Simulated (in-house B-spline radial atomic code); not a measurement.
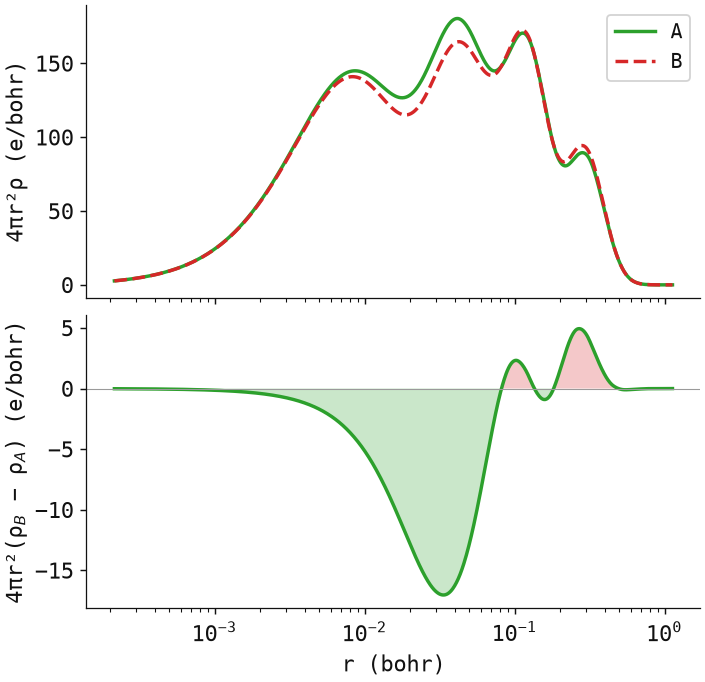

The neptunium ion Np⁴⁵⁺ was computed in two configurations: [He] 2s2 2p5 3s2 3p6 3d10 4s2 4p6 4d10 4f3 (2p1/2: 1, 2p3/2: 4, 4f5/2: 1.2857, 4f7/2: 1.7143); [Kr] 4d9 4f3 (4d3/2: 3, 4d5/2: 6, 4f5/2: 1.2857, 4f7/2: 1.7143). Method: Dirac-Hartree-Fock, average of configuration, Fermi nucleus, basis-set limit; computed with an in-house B-spline radial code.

The plot shows both radial densities and the radial density of run B less that of run A; on the logarithmic r axis, areas aren't charges.

Question: Assign A and B and describe the change of the density.

Answer: A is [Kr] 4d9 4f3 (4d3/2: 3, 4d5/2: 6, 4f5/2: 1.2857, 4f7/2: 1.7143); B is [He] 2s2 2p5 3s2 3p6 3d10 4s2 4p6 4d10 4f3 (2p1/2: 1, 2p3/2: 4, 4f5/2: 1.2857, 4f7/2: 1.7143). B holds 0.81 electrons more than A where the difference is positive (most at r = 0.27 bohr) and 0.81 electrons fewer where it is negative (most at r = 0.034 bohr), with no net change. The energy of B less that of A is 21.14 keV.

Cost: of two timed runs behind this, the shorter took 0.75 s of wall time and the longer 0.76 s, on one thread (processor not recorded).
